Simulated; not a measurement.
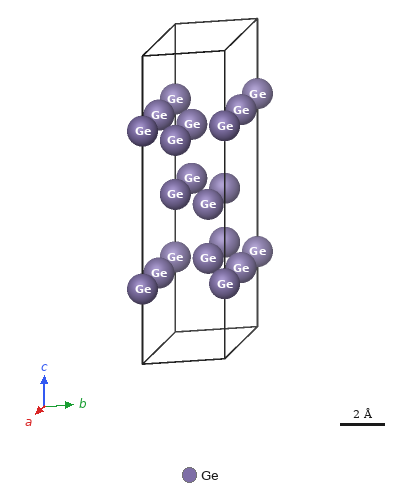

The structure (spheres-only view of the 2 × 1 repeat of the cell, with the vacuum cut short, seen slightly off an axis).

## Run report: Ge, single-point calculation

Ge (slab, 6 atoms in the cell), set up with DFT, LDA, plane waves, norm-conserving potentials.

The input:
```yaml
crystal:
  lattice:
    - [3.9751430018, 0.0, 0.0]
    - [-1.9875715009, 3.4425748232, 0.0]
    - [0.0, 0.0, 23.3028]
  atoms:
    - { symbol: GEx, position: [0.0, 0.0, 0.3420761859] }
    - { symbol: Ge, position: [0.3333333333, 0.6666666667, 0.3748806487] }
    - { symbol: Ge, position: [0.3333333333, 0.6666666667, 0.482906038] }
    - { symbol: Ge, position: [0.6666666667, 0.3333333333, 0.5170939595] }
    - { symbol: Ge, position: [0.6666666667, 0.3333333333, 0.62511935] }
    - { symbol: Ge, position: [0.0, 0.0, 0.6579238163] }
kpoints:
  mp_grid: { grid: [9, 9, 1] }
scf:
  occupations: { method: fermi_dirac, width: 0.02 }
  max_iter: 60
hamiltonian:
  xc: lda
  pseudopotentials: { kind: nc }
output:
  forces: true
  stress: true
  eigenvalues: true
efield:
  axis: 3
  amplitude: 0
  dipole_correction: true
```

Launched with:
```bash
dft run input.yaml --threads 2 --pin off --max-ram 4096MiB --backend cpu --events-out ev --progress --plain --runs-dir out
```

Log:
```
Error: YAML parse error: error: line 7 column 17: `GEx` is not an element symbol (H … Og, case-exact)
 --> <input>:7:17
  |
5 |     - [0.0, 0.0, 23.3028]
6 |   atoms:
7 |     - { symbol: GEx, position: [0.0, 0.0, 0.3420761859] }
  |                 ^ `GEx` is not an element symbol (H … Og, case-exact)
8 |     - { symbol: Ge, position: [0.3333333333, 0.6666666667, 0.3748806487] }
9 |     - { symbol: Ge, position: [0.3333333333, 0.6666666667, 0.482906038] }
  |
```

What the run reported:

```tsv
quantity	value
outcome	refused by the program
hardware	2 threads of Intel Xeon (Sapphire Rapids), 64 GiB of memory available, shared host
```

Diagnosis:

This input holds a deliberate fault: an unknown element (`crystal.atoms[0].symbol`). The program refused the input: “YAML parse error: error: line 7 column 17: `GEx` is not an element symbol (H … Og, case-exact) --> <input>:7:17 | 5 | - [0.0, 0.0, 23.3028] 6 | atoms: 7 | - { symbol: GEx, position: [0.0, 0.0, 0.3420761859] } | ^ `GEx` is not an element symbol (H … Og, case-exact) 8 | - { symbol: Ge, position: [0.3333333333, …”

Time and hardware: the run behind this (6 atoms in its input) lasted 0.02 s of wall time on 2 threads of Intel Xeon Platinum 8488C (Sapphire Rapids). The machine was shared, and the program was a development build.
